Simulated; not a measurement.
**Run report: C2H9AlFP, molecular dynamics (part 2 of 2)**

The same run, continued: C2H9AlFP, SMILES [CH3][Al-]([CH3])([F])[PH3+]; RKS PBE-d3bj/def2-SVP. The geometry comes from this level: PBE0-D4/def2-TZVP.

Geometry of the input (Å):
```
C  -1.5980  1.1817  -0.4204
Al 0.2601  0.7339  0.0080
C  0.8405  0.2989  1.8275
F  1.4299  1.3893  -1.0039
P  0.4698  -1.5882  -1.1322
H  -1.8555  2.1705  -0.0247
H  -1.7849  1.2139  -1.4978
H  -2.3065  0.4735  0.0220
H  1.8570  -0.1040  1.8594
H  0.1769  -0.4259  2.3108
H  0.8355  1.1959  2.4568
H  1.7379  -2.2042  -1.1249
H  0.2201  -1.6602  -2.5179
H  -0.2959  -2.7042  -0.7338
```

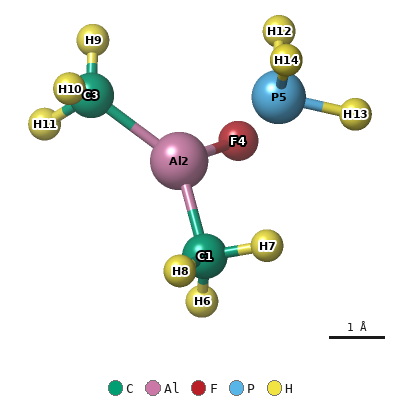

Fig. 1: The geometry at step 19 of the log (ball-and-stick view, seen at a tilt; atoms are numbered from 1 in the order of the input).

Trajectory as extended XYZ, continued:
```
14
Properties=species:S:1:pos:R:3:forces:R:3 step=6 time_fs=12.0 energy=-20802.99717 temperature=365.6
C    -1.5693    1.1428   -0.5160    0.0418  -0.1576   2.7917
Al    0.2764    0.7454    0.0876   -0.4082   0.5586  -1.1695
C     0.8679    0.3392    1.8979    1.5307  -1.8588  -1.0045
F     1.4300    1.4216   -1.0199   -0.2136  -0.4258   0.5754
P     0.4063   -1.6143   -1.1754    0.7532   0.0844   0.2290
H    -1.8694    2.1801   -0.2669   -0.0496   0.0964   0.0378
H    -1.7332    1.0021   -1.5451   -0.2366  -0.3231  -2.1099
H    -2.2718    0.4619    0.0563    0.2582   0.3938  -0.3689
H     1.9690    0.0016    1.8034   -1.0837   0.2733   0.1865
H     0.3349   -0.4638    2.4438   -0.1100  -0.0355  -0.0797
H     0.8949    1.1928    2.5293   -0.0516   1.4809   0.9816
H     1.8357   -1.8542   -0.9992   -0.5337  -0.2004  -0.2087
H     0.3508   -1.7704   -2.5946    0.0500   0.1779  -0.0282
H    -0.0824   -2.9239   -0.8798    0.0532  -0.0641   0.1673
14
Properties=species:S:1:pos:R:3:forces:R:3 step=9 time_fs=18.0 energy=-20802.80598 temperature=242.7
C    -1.5532    1.1295   -0.5322   -0.0214  -0.5018  -1.7387
Al    0.2757    0.7608    0.1090   -0.0217   0.3532  -0.9483
C     0.9046    0.3430    1.9415   -0.9892   1.5616  -0.0887
F     1.4279    1.4291   -1.0170   -0.3476  -0.4796   0.7259
P     0.3796   -1.6271   -1.1944   -0.0866  -0.0743   0.2117
H    -1.8464    2.1925   -0.3960   -0.1990  -0.1157  -0.1258
H    -1.7407    0.7975   -1.6469    0.7104   0.9380   1.3669
H    -2.2864    0.4683   -0.0719   -0.5645  -0.1738   0.8776
H     1.9215    0.0438    1.8507    1.7588  -0.3378  -0.1177
H     0.4063   -0.5139    2.4246   -0.4204   0.2560   0.3652
H     0.9132    1.3378    2.5445   -0.2561  -1.4723  -0.4604
H     1.7584   -1.7981   -1.0207    0.7942  -0.1187   0.0756
H     0.4578   -1.7429   -2.6151   -0.1908   0.0346  -0.0767
H     0.0952   -3.0053   -0.8908   -0.1662   0.1306  -0.0664
14
Properties=species:S:1:pos:R:3:forces:R:3 step=11 time_fs=22.0 energy=-20802.82727 temperature=259.5
C    -1.5467    1.1120   -0.5570   -0.3180   0.0082   2.0645
Al    0.2747    0.7738    0.1162    0.1099   0.2058  -0.4701
C     0.9282    0.3555    1.9666    0.9576  -1.5625  -2.1606
F     1.4231    1.4293   -1.0079   -0.2888  -0.3964   0.5974
P     0.3611   -1.6353   -1.2056    2.0461  -0.6325  -0.0121
H    -1.8622    2.1671   -0.5057   -0.0721   0.2373   0.0414
H    -1.6364    0.7953   -1.5604    0.1208  -0.3723  -2.0629
H    -2.3357    0.4987   -0.0510    0.2101   0.2494   0.2240
H     2.0190    0.0616    1.8800   -0.6116   0.1995   0.1145
H     0.4023   -0.4776    2.4529   -0.2572  -0.0362   0.2621
H     0.8817    1.2553    2.5188   -0.1762   1.5034   1.2592
H     1.8566   -1.7917   -1.0235   -1.2183   0.2181  -0.1338
H     0.4976   -1.7154   -2.6568   -0.2810  -0.0419   0.5106
H     0.1829   -3.0506   -0.9019   -0.2211   0.4202  -0.2342
14
Properties=species:S:1:pos:R:3:forces:R:3 step=13 time_fs=26.0 energy=-20802.87876 temperature=281.3
C    -1.5444    1.0938   -0.5654   -0.7337   0.1718  -0.5122
Al    0.2744    0.7880    0.1208    0.0733   0.0858   0.0197
C     0.9588    0.3570    1.9702    0.1022   0.4550   0.2192
F     1.4160    1.4262   -0.9939   -0.0863  -0.2653   0.3427
P     0.3518   -1.6463   -1.2166    1.2902   0.0862   0.4115
H    -1.8860    2.1661   -0.6103    0.3104  -0.3268   0.1410
H    -1.5048    0.7709   -1.6713   -0.2719   0.1230   1.1819
H    -2.3651    0.5534    0.0062    0.5745   0.1296  -0.6206
H     2.0765    0.0948    1.9223   -1.1535   0.1976   0.2343
H     0.3647   -0.4403    2.5158    0.5343   0.3531  -0.4456
H     0.8284    1.3018    2.6212    0.3063  -0.8932  -0.7004
H     1.7965   -1.7556   -1.0436   -0.3470   0.1599  -0.0052
H     0.4958   -1.6939   -2.6342   -0.2500  -0.0846  -0.1604
H     0.2361   -3.0418   -0.9457   -0.3486  -0.1921  -0.1059
14
Properties=species:S:1:pos:R:3:forces:R:3 step=15 time_fs=30.0 energy=-20802.72569 temperature=197.3
C    -1.5485    1.0790   -0.5771    1.1636   0.8547  -1.1479
Al    0.2743    0.8027    0.1256   -0.1635  -0.0870   0.4953
C     0.9876    0.3629    1.9731   -2.4108   1.7309  -0.2493
F     1.4082    1.4211   -0.9772    0.2157  -0.0906  -0.0076
P     0.3482   -1.6571   -1.2257   -0.8550   0.2886   0.4037
H    -1.8680    2.1308   -0.6940    0.1757   0.3523   0.1999
H    -1.4148    0.7497   -1.6621   -0.5707  -0.1656   0.9544
H    -2.3337    0.6136   -0.0080   -0.8555  -0.9489   0.1733
H     2.0188    0.1459    1.9978    1.9141  -0.5648   0.0627
H     0.3917   -0.3671    2.5242   -0.1524  -0.8453   0.0194
H     0.8157    1.2612    2.6485    0.3010  -0.1921  -0.6374
H     1.7048   -1.6965   -1.0626    1.6835  -0.0295   0.1974
H     0.4558   -1.6842   -2.6329   -0.1791  -0.0253  -0.4571
H     0.2382   -3.0567   -1.0065   -0.2665  -0.2773  -0.0068
14
Properties=species:S:1:pos:R:3:forces:R:3 step=17 time_fs=34.0 energy=-20802.74676 temperature=211.0
C    -1.5431    1.0747   -0.5960   -0.5481   0.7257   2.3585
Al    0.2734    0.8170    0.1331   -0.2906  -0.3562   0.7589
C     0.9950    0.3839    1.9719    1.0482  -1.4864  -0.6969
F     1.4021    1.4152   -0.9604    0.4699   0.1000  -0.3194
P     0.3423   -1.6668   -1.2331    1.0654  -0.2769  -0.1102
H    -1.8229    2.1371   -0.7476    0.0017   0.0920   0.1917
H    -1.3985    0.6851   -1.5676   -0.1590  -0.9202  -1.7859
H    -2.3834    0.5635   -0.0267    0.6301   0.2453  -0.6252
H     2.1338    0.1371    2.0778   -1.6133   0.2295  -0.3938
H     0.4116   -0.3988    2.5222    0.2262  -0.1085  -0.3849
H     0.8399    1.2259    2.6111   -0.1432   1.5306   0.7690
H     1.8060   -1.6412   -1.0601   -0.6553  -0.2121  -0.2026
H     0.3888   -1.6783   -2.6871   -0.0523   0.0494   0.4344
H     0.2016   -3.1054   -1.0695    0.0202   0.3878   0.0064
14
Properties=species:S:1:pos:R:3:forces:R:3 step=19 time_fs=38.0 energy=-20802.68272 temperature=175.1
C    -1.5411    1.0773   -0.5947    0.6071  -0.6394  -1.7060
Al    0.2708    0.8293    0.1448   -0.3300  -0.5751   0.6803
C     1.0107    0.3932    1.9645   -1.3983   1.1389   0.9980
F     1.3998    1.4100   -0.9460    0.5936   0.2200  -0.4699
P     0.3408   -1.6777   -1.2408    1.2742   0.0387   0.0598
H    -1.7775    2.1565   -0.7740   -0.1547  -0.3921   0.0154
H    -1.4179    0.5284   -1.6454   -0.2609   1.2239   1.5861
H    -2.3683    0.5330   -0.1189   -0.2957   0.0933   0.3231
H     2.0649    0.1515    2.1033    0.6980  -0.0660  -0.3706
H     0.4566   -0.4524    2.4710    0.0693   0.5506  -0.2201
H     0.8526    1.3537    2.6414    0.0781  -1.4784  -0.9739
H     1.8341   -1.6180   -1.0848   -1.1005  -0.3659  -0.3234
H     0.3134   -1.6649   -2.6871    0.0734   0.1098   0.2864
H     0.1662   -3.1053   -1.1308    0.1466   0.1417   0.1147
14
Properties=species:S:1:pos:R:3:forces:R:3 step=21 time_fs=42.0 energy=-20802.74902 temperature=198.4
C    -1.5328    1.0726   -0.6098    0.0180  -0.2714   0.9483
Al    0.2663    0.8384    0.1605   -0.2676  -0.6375   0.3876
C     1.0116    0.4147    1.9665    0.2911  -0.3698  -1.2655
F     1.4021    1.4065   -0.9353    0.5322   0.2060  -0.4530
P     0.3449   -1.6883   -1.2481   -0.9627   0.5149   0.6023
H    -1.7564    2.1305   -0.7982   -0.3342   0.2518  -0.1062
H    -1.4700    0.5254   -1.5394    0.3656  -0.0291  -1.2375
H    -2.3856    0.5223   -0.1701   -0.1384   0.3790   0.6271
H     2.0826    0.1586    2.0708    0.2031   0.1312  -0.4650
H     0.5026   -0.4442    2.3945   -0.6909  -0.3720   0.5560
H     0.8709    1.3064    2.5575   -0.3610   0.7397   0.8737
H     1.7226   -1.6482   -1.1559    1.2381  -0.2904  -0.1384
H     0.2469   -1.6344   -2.6513    0.0333   0.1641  -0.5077
H     0.1508   -3.0875   -1.1752    0.0735  -0.4166   0.1781
14
Properties=species:S:1:pos:R:3:forces:R:3 step=24 time_fs=48.0 energy=-20802.80557 temperature=261.3
C    -1.5244    1.0609   -0.6129   -0.3210  -0.3037  -1.6647
Al    0.2572    0.8460    0.1872    0.0460  -0.2259  -0.5268
C     1.0176    0.4346    1.9467   -1.3678   0.9884   1.0386
F     1.4131    1.4040   -0.9253    0.1552   0.0142  -0.0843
P     0.3447   -1.7006   -1.2546    1.1627  -0.1634  -0.1717
H    -1.7984    2.1236   -0.8515    0.1819  -0.2769   0.1427
H    -1.4636    0.5235   -1.6693   -0.0788   0.9163   1.6715
H    -2.4050    0.6190   -0.1076    0.0148  -0.0962   0.1470
H     2.0952    0.2177    1.9132    0.2180   0.0047   0.0412
H     0.4551   -0.4420    2.3868    0.4165   0.5244  -0.0072
H     0.8207    1.3790    2.6333    0.4167  -1.5750  -0.9188
H     1.8282   -1.7748   -1.3106   -0.9073  -0.0612  -0.0933
H     0.1563   -1.5500   -2.6907    0.0592  -0.0804   0.4578
H     0.1480   -3.1394   -1.2006    0.0037   0.3347  -0.0321
14
Properties=species:S:1:pos:R:3:forces:R:3 step=26 time_fs=52.0 energy=-20802.86001 temperature=275.9
C    -1.5259    1.0507   -0.6252   -0.1174   0.7107   0.3666
Al    0.2510    0.8490    0.2023    0.0418   0.0863  -1.1001
C     1.0103    0.4521    1.9397   -0.5453   0.3867  -0.4040
F     1.4227    1.4028   -0.9199   -0.0756  -0.1248   0.1619
P     0.3483   -1.7091   -1.2590    1.6838  -0.1188  -0.0822
H    -1.8093    2.0932   -0.8675    0.2619   0.3971   0.1801
H    -1.4535    0.6084   -1.6318   -0.2309  -0.4828  -0.0612
H    -2.3907    0.6983   -0.0346   -0.0782  -0.5114  -0.1551
H     2.0833    0.2766    1.7932    0.2835  -0.1909   0.2656
H     0.4707   -0.3708    2.3978   -0.0252  -0.9114   0.3162
H     0.8287    1.2850    2.6267    0.2260   0.5508   0.2629
H     1.8373   -1.8781   -1.4332   -1.1972   0.1960   0.1038
H     0.1035   -1.5002   -2.6671   -0.0375  -0.1467   0.2284
H     0.1466   -3.1377   -1.2176   -0.1897   0.1593  -0.0829
14
Properties=species:S:1:pos:R:3:forces:R:3 step=28 time_fs=56.0 energy=-20802.82941 temperature=266.3
C    -1.5295    1.0507   -0.6304   -0.3606   0.8608   1.0861
Al    0.2449    0.8524    0.2112   -0.0321   0.1908  -1.5875
C     0.9943    0.4716    1.9278    0.6297  -0.7754   0.5189
F     1.4317    1.4005   -0.9132   -0.2218  -0.1956   0.3143
P     0.3595   -1.7181   -1.2636   -0.3254   0.4650   0.8192
H    -1.7806    2.1117   -0.8549    0.2061   0.1614   0.2072
H    -1.4753    0.6153   -1.6300   -0.2714  -0.6348  -0.3377
H    -2.3840    0.7053    0.0125    0.2730  -0.2794  -0.5876
H     2.1148    0.3071    1.7155   -1.1816  -0.0149   0.5607
H     0.5009   -0.4022    2.4406    0.5411   0.1037  -0.3886
H     0.8707    1.2752    2.6703    0.1930   0.4445   0.0388
H     1.6917   -1.9569   -1.5458    1.2536   0.0012  -0.1693
H     0.0422   -1.4700   -2.6142   -0.2861  -0.0114  -0.4525
H     0.1154   -3.1156   -1.2464   -0.4176  -0.3159  -0.0219
14
Properties=species:S:1:pos:R:3:forces:R:3 step=30 time_fs=60.0 energy=-20802.78054 temperature=269.3
C    -1.5367    1.0619   -0.6224    0.4955  -0.1900  -1.6811
Al    0.2387    0.8569    0.2112   -0.0409   0.1126  -1.6701
C     0.9839    0.4819    1.9213   -1.3642   1.1051   2.5237
F     1.4391    1.3966   -0.9039   -0.2658  -0.1729   0.3425
P     0.3703   -1.7253   -1.2649    0.1315  -0.1087  -0.1160
H    -1.7222    2.1525   -0.8123   -0.0566  -0.3459   0.0342
H    -1.5334    0.5294   -1.6861   -0.0855   0.9464   1.8560
H    -2.3521    0.6652   -0.0145   -0.5500  -0.2180   0.1629
H     2.0178    0.3303    1.7110    1.6344  -0.2654  -0.1473
H     0.5998   -0.4329    2.4362    0.0340   0.2102  -0.1608
H     0.9335    1.3474    2.7315    0.0077  -1.3226  -1.4279
H     1.6948   -2.0331   -1.6814    0.3529   0.1003   0.0146
H    -0.0583   -1.4439   -2.6129   -0.0762  -0.0623   0.2073
H     0.0244   -3.1290   -1.2787   -0.2168   0.2112   0.0620
```

Summary:

| quantity | value |
| --- | --- |
| outcome | finished |
| mean temperature over the second half | 227 K |
| trajectory | 30 steps, 60 fs |
| ensemble | nvt_nose_hoover |
| temperature in the input | 500 K |
| time step | 2 fs |
| potential energy (last step) | −20802.7806 eV |
| mean-field energy (last step) | −20802.5049 eV |
| dispersion energy (last step) | −0.2757 eV |
| SCF solution under orbital rotations (last step) | stable |
| largest force (length of the vector) (last step) | 3.074 eV/Å |
| dipole moment (last step) | 2.79 D |
| wall time | 38 s (CPU time 2.4 min) |
| peak memory | 0.17 GiB |

Remarks:

So short a trajectory is not equilibrated. The mean temperature stays far from the 500 K of the thermostat over the second half: the run isn't equilibrated.

Hardware: 4 threads of Arm Neoverse V2. The host was shared with other jobs. The program was a development build.
